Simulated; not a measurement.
**Two runs on C₂H₇ClZn**

System: C₂H₇ClZn.
Method of the first run: RKS r2SCAN-D4/def2-TZVPP.

The geometry comes from this level: PBE0-D4/def2-TZVP. Text and figures count atoms from 1; the logs count them from 0 in places.

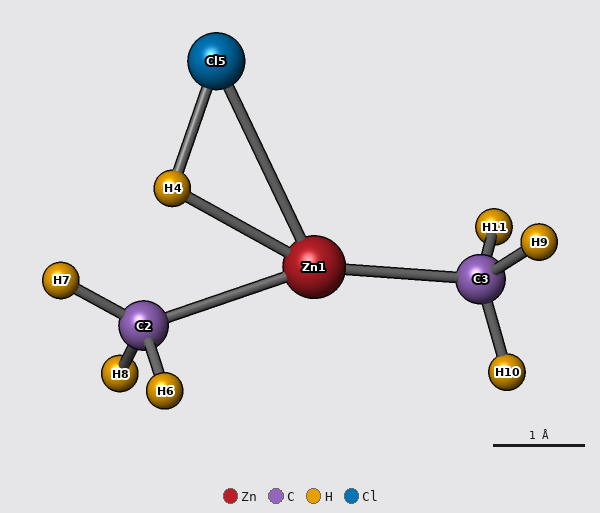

**Figure 1.** The structure as given in the input (ball-and-stick view, seen at an oblique angle; atoms are numbered from 1 in the order of the input). Sticks mark near contacts. Bond lengths as drawn: Cl–H 1.49 Å, Cl–Zn 2.60 Å, C–H 1.09 to 1.10 Å, C–Zn 1.94 to 2.06 Å and H–Zn 1.89 Å.

## Input, the first run
```yaml
crystal:
  periodic: [false, false, false]
  atoms:
    - {symbol: Zn, position_ang: [-0.186737, -0.166981, -0.084165]}
    - {symbol: C, position_ang: [1.343360, 1.071081, 0.528546]}
    - {symbol: C, position_ang: [-1.020633, -1.700202, -0.921078]}
    - {symbol: H, position_ang: [-0.126159, 1.464542, 0.867942]}
    - {symbol: Cl, position_ang: [-1.587986, 1.676492, 1.098343]}
    - {symbol: H, position_ang: [1.831630, 1.270388, -0.429837]}
    - {symbol: H, position_ang: [1.386387, 2.014592, 1.084037]}
    - {symbol: H, position_ang: [1.948595, 0.363501, 1.102747]}
    - {symbol: H, position_ang: [-1.720549, -1.364639, -1.689149]}
    - {symbol: H, position_ang: [-0.285923, -2.362006, -1.382361]}
    - {symbol: H, position_ang: [-1.581886, -2.266668, -0.175025]}
basis:
  gaussian: {orbitals: def2-TZVPP}
hamiltonian: {xc: r2scan, dispersion: d4}
```

Launched with:
```bash
dft run in.yaml --threads 8 --pin off --events-out ev --progress --plain --max-ram 19148MiB
```

Hardware: 8 threads of Arm Neoverse V1, 23 GiB of memory available, shared host.

## Output (the first run)
```
Functional definition: r2SCAN
  parameter k0 = 0.174
  parameter k1 = 0.065
  parameter a1 = 4.9479
  exchange = r2scan_x(k0 = k0, k1 = k1, a1 = a1)
  correlation = r2scan_c
1566 factors; their error is unknown
mean field evaluation 1: about -63111.7626 eV, gradient 9.6e1 eV
mean field evaluation 2: about -63085.4822 eV, gradient 1.6e2 eV
mean field evaluation 4: about -63129.0143 eV, gradient 1.2e1 eV
mean field evaluation 8: about -63129.2294 eV, gradient 2.6e-1 eV
mean field evaluation 16: about -63129.1977 eV, gradient 8.1e-4 eV
mean field -63129.19774291 eV, -2319.9552265448 hartree, gradient 5.6e-5 eV, S^2 0.000000; 0 other end points of the search recorded, 0 dependent functions left out
reference -63129.19775646 eV, -2319.9552270427 hartree; 33, 33 occupied and 233, 233 virtual orbitals, 1566 factors
Total energy: -63129.24824323 eV, -2319.9570823974 hartree
```

For the second run the input was changed thus:
```diff
-    - {symbol: Zn, position_ang: [-0.186737, -0.166981, -0.084165]}
-    - {symbol: C, position_ang: [1.343360, 1.071081, 0.528546]}
-    - {symbol: C, position_ang: [-1.020633, -1.700202, -0.921078]}
-    - {symbol: H, position_ang: [-0.126159, 1.464542, 0.867942]}
-    - {symbol: Cl, position_ang: [-1.587986, 1.676492, 1.098343]}
-    - {symbol: H, position_ang: [1.831630, 1.270388, -0.429837]}
-    - {symbol: H, position_ang: [1.386387, 2.014592, 1.084037]}
-    - {symbol: H, position_ang: [1.948595, 0.363501, 1.102747]}
-    - {symbol: H, position_ang: [-1.720549, -1.364639, -1.689149]}
-    - {symbol: H, position_ang: [-0.285923, -2.362006, -1.382361]}
-    - {symbol: H, position_ang: [-1.581886, -2.266668, -0.175025]}
+    - {symbol: Zn, position_ang: [0.230433, -0.358888, -0.316724]}
+    - {symbol: C, position_ang: [1.524390, 0.949024, 0.336225]}
+    - {symbol: C, position_ang: [-0.994945, -1.695828, -1.007222]}
+    - {symbol: H, position_ang: [-0.595389, 1.883994, 1.519892]}
+    - {symbol: Cl, position_ang: [-1.808714, 1.468716, 1.499602]}
+    - {symbol: H, position_ang: [2.525978, 0.743839, -0.050999]}
+    - {symbol: H, position_ang: [1.263891, 1.965176, 0.021982]}
+    - {symbol: H, position_ang: [1.596478, 0.934040, 1.428820]}
+    - {symbol: H, position_ang: [-1.778848, -1.227242, -1.608234]}
+    - {symbol: H, position_ang: [-0.482486, -2.429336, -1.634839]}
+    - {symbol: H, position_ang: [-1.480688, -2.233393, -0.188502]}
```

Predict how the results change.

With the same method and basis, the second run lies 6.5 kcal/mol lower.

## Output (the second run)
```
Functional definition: r2SCAN
  parameter k0 = 0.174
  parameter k1 = 0.065
  parameter a1 = 4.9479
  exchange = r2scan_x(k0 = k0, k1 = k1, a1 = a1)
  correlation = r2scan_c
1566 factors; their error is unknown
mean field evaluation 1: about -63111.5540 eV, gradient 9.7e1 eV
mean field evaluation 2: about -63088.4870 eV, gradient 1.6e2 eV
mean field evaluation 4: about -63129.3199 eV, gradient 1.1e1 eV
mean field evaluation 8: about -63129.4797 eV, gradient 4.5e-1 eV
mean field evaluation 16: about -63129.4799 eV, gradient 1.0e-4 eV
mean field -63129.47994387 eV, -2319.9655972388 hartree, gradient 1.8e-5 eV, S^2 0.000000; 0 other end points of the search recorded, 0 dependent functions left out
reference -63129.47995739 eV, -2319.9655977356 hartree; 33, 33 occupied and 233, 233 virtual orbitals, 1566 factors
Total energy: -63129.52796542 eV, -2319.9673619983 hartree
```

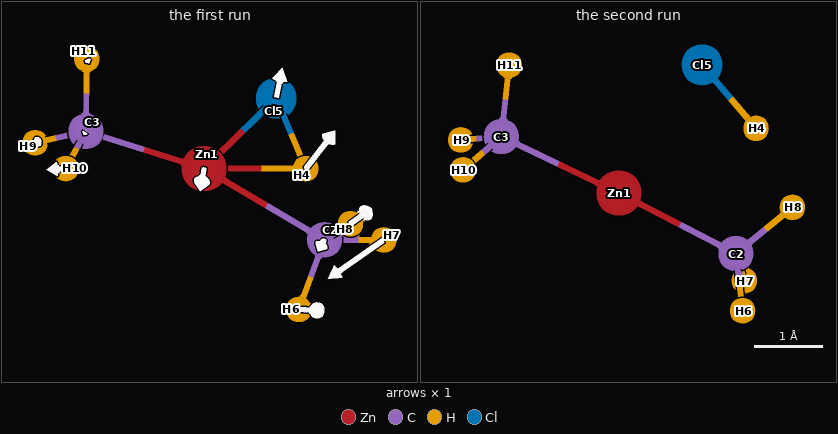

**Figure 2.** The two input geometries at one scale (ball-and-stick view, seen at a tilt). The white arrows on the first give the shifts of the atoms after the best rigid fit, at true length. H7 moves most after the best rigid fit: 1.06 Å. Largest moves by element: H 1.06 Å, Zn 0.51 Å, Cl 0.51 Å, C 0.29 Å. Among the contacts that change: Zn1–H4 1.890 → 3.014 Å, Zn1–Cl5 2.600 → 3.286 Å, H4–Cl5 1.495 → 1.283 Å, Zn1–C2 2.061 → 1.952 Å.

## The two runs side by side

| quantity | the first run | the second run |
| --- | --- | --- |
| outcome | converged | converged |
| total energy (hartree) | −2319.957082 | −2319.967362 |
| basis functions | 266 | 266 |
| wall time (shared host) | 3.4 s | 2.5 s |
